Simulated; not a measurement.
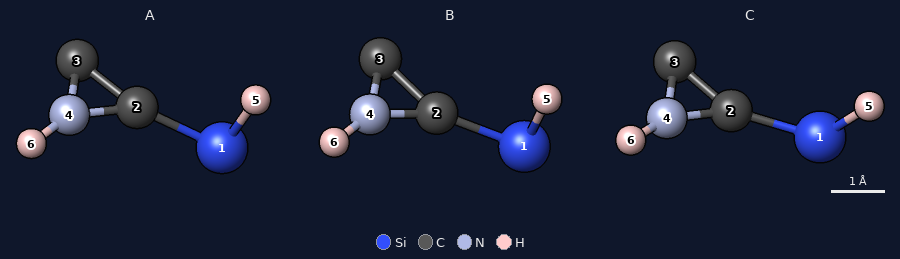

3 geometries from one relaxation of C2H2NSi (charge +1), in shuffled order. A ball-and-stick model, seen from a free direction.



Theory: RKS PBE-D4/def2-SVP. (force threshold 0.03 eV/Å; at most 250 steps)

Question: Order the frames from highest to lowest energy.

Answer: C, A, B. They are steps 0, 2, 8, at +0.537 eV, +0.043 eV relative to the last. The energy falls by 0.537 eV in 8 geometry steps. The largest force component goes from 2.2 to 0.018 eV/Å. The atom that moves furthest after the best rigid fit is H5 (0.45 Å). By element the largest moves are H 0.45 Å, Si 0.27 Å, C 0.15 Å, N 0.10 Å. Among the contacts that change: C2–C3 1.461 → 1.543 Å, Si1–H5 1.470 → 1.543 Å, Si1–C2 1.774 → 1.836 Å, N4–H6 1.020 → 1.041 Å. Among the angles between lasting bonds that change: C2–Si1–H5 116.5° → 83.2°, C2–N4–H6 152.0° → 143.1°, C3–N4–H6 139.8° → 146.3°.

Cost: the run behind this (6 atoms in its input) needed 9 s on 2 threads of Arm Neoverse V2. Launch command: `dft run in.yaml --threads 2 --pin off --events-out ev --progress --plain --max-ram 4352MiB`. The host was shared, so the time is rough. The program was a development build.
